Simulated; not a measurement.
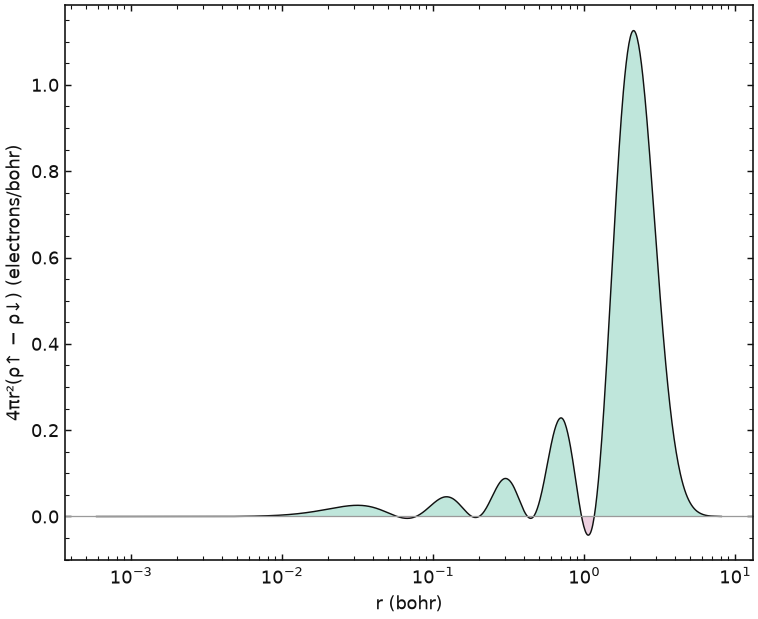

The At⁺ ion; electrons: [Xe] 4f14 5d10 6s2 6p4 (high spin). All numbers are computed, not measured: scalar-relativistic Kohn-Sham, PBE, spin-polarised, spherical densities, finite nucleus (the in-house radial solver).

The plot shows the radial spin density.

Question: Describe it and give its main numbers.

Answer: The curve integrates to 2 unpaired electrons, held by 6p (+2). Its largest value, 1.13 electrons/bohr, lies near r = 2.1 bohr. Regions of the opposite sign hold 0.0061 electrons in all, from the polarisation of filled shells.

The run behind this took 0.4 s of wall time on one thread (processor not recorded).
